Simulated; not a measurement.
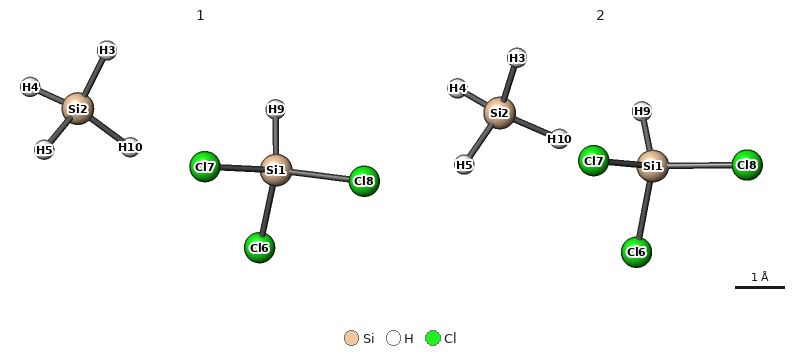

Two geometries of Si2H5Cl3, drawn at one scale. One is the start of a relaxation, the other its converged end. Style: ball-and-stick. Shown from a free direction.

Theory: RKS PBE0/def2-SVP. Settings: no spin polarisation; force threshold 0.03 eV/Å; at most 50 steps.

### Which geometry has the lower energy?

Structure 1 is the relaxed one. The run was meant to prepare an end point of a later path (reaction) calculation, from a guessed geometry; whether the relaxed structure still is that end point isn't judged here. The largest move after the best rigid fit is that of H9, 0.73 Å. By element the largest moves are H 0.73 Å, Cl 0.61 Å, Si 0.50 Å. Near-neighbour distances that change, for instance: Si2–H10 1.470 → 1.494 Å, Si1–H9 1.462 → 1.475 Å. Over 13 geometry steps the energy falls by 0.310 eV. Largest force component: 0.91 eV/Å at the start, 0.015 eV/Å at the end. The forces were under the threshold at step 5 (counted from 0), but the run went on from there.

The PBE0/def2-SVP relaxation behind this (10 atoms in its input) took 24 s of wall time on 4 threads of Arm Neoverse V2, with a peak memory of 0.3 GiB. The host was shared, so the time is rough. The program was a development build.
